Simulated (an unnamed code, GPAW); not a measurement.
## 2H-TiBr2 bilayer, 3R (AB): dipole along the normal against field, fitted and tested on a withheld row

System: 2H-TiBr2 bilayer, 3R (AB), 4 Br and 2 Ti in the cell. Cell as run: a = 3.420, b = 3.420, c = 27.989 Å, angles 90.0, 90.0, 120.0°, 6 atoms.

Method: unnamed-code plane waves; layer without images along its normal, relaxation of atoms and in-plane cell, with D3(BJ) dispersion; induced dipole against applied field (GPAW 26.7.0 and the unnamed code). Settings shared by all rows: cutoff 400 eV. The levels nearest the Fermi level on the mesh lie 0.708 eV apart, so the slab is gapped there: the smearing puts the Fermi level inside the gap, and from either face the ionisation energy is the work function plus 0.32 eV. Both are Kohn-Sham levels on the mesh, and semilocal gaps are too small, so the affinity tends to come out too large and the ionisation energy too small. The layer's cell and atoms come from the relaxation; spin-orbit coupling and temperature are left out.

Computed values, one withheld:

| field (V/Å) | dipole along the normal (e·Å) |
| --- | --- |
| -0.2 | -0.1168 |
| -0.1 | ? |
| -0.05 | -0.0278 |
| 0 | 0.0016 |
| 0.05 | 0.0312 |
| 0.1 | 0.0606 |
| 0.2 | 0.1199 |
| 0.3 | 0.1799 |

**Question.** What dipole along the normal should the row at field = -0.1 V/Å hold? Fit a suitable law to the other rows.

**Law.** In a weak field the induced dipole is proportional to the field, so the points should lie on a straight line whose intercept is the permanent dipole. In symbols, p = c0 + c1 F, with dipole along the normal in e·Å.

**Fit.** Least squares on 7 rows: the means are 0.0571429 for F and 0.0355143 for the value; the sums about the means are Sxx = 0.162143 and Sxy = 0.0961143. So c1 = Sxy/Sxx = 0.592775 and c0 = 0.0355143 − c1 × 0.0571429 = 0.0016414.

| field (V/Å) | computed | fit | computed − fit |
| --- | --- | --- | --- |
| -0.2 | -0.1168 | -0.11691 | 0.00011 |
| -0.05 | -0.0278 | -0.02800 | 0.00020 |
| 0 | 0.0016 | 0.00164 | -0.00004 |
| 0.05 | 0.0312 | 0.03128 | -0.00008 |
| 0.1 | 0.0606 | 0.06092 | -0.00032 |
| 0.2 | 0.1199 | 0.12020 | -0.00030 |
| 0.3 | 0.1799 | 0.17947 | 0.00043 |

The slope, 0.593 e Å²/V, is the response of the cell; times 14.40 eV Å it is a polarisability volume α of 8.54 Å³. Over the cell's area of 10.13 Å², 4πα/A = 10.6 Å, which in a slab model is d (1 − 1/ε).

**Prediction.** At field = -0.1 V/Å the law predicts -0.05764 e·Å. The computed value is -0.0573 e·Å, 0.00034 above the prediction (0.6 % of it). The row lies between fitted rows, so this is an interpolation. The miss is 1.4 times the rms residual of the fit, 0.00025.

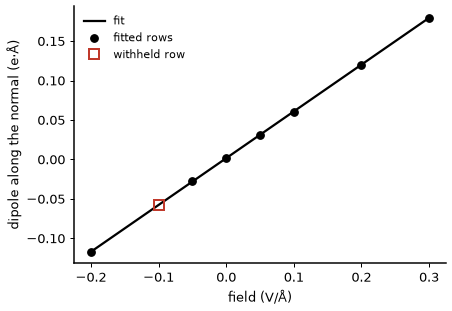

The rows, the fitted law and the withheld row.

Wall times in the study that this comes from, which may hold more runs than are used here (GPAW, whole script, PBE, TiBr2, 6 atoms, k-mesh 9×9, cutoff 400 eV): 8 runs, 30 s to 2.1 min each, on 1 thread of AMD EPYC 9R14 (Zen 4), shared host.

[Hosts, paths, dates, database ids (printed as entryN), source tags and the programs' standing remarks are cut or masked in the printed files.]
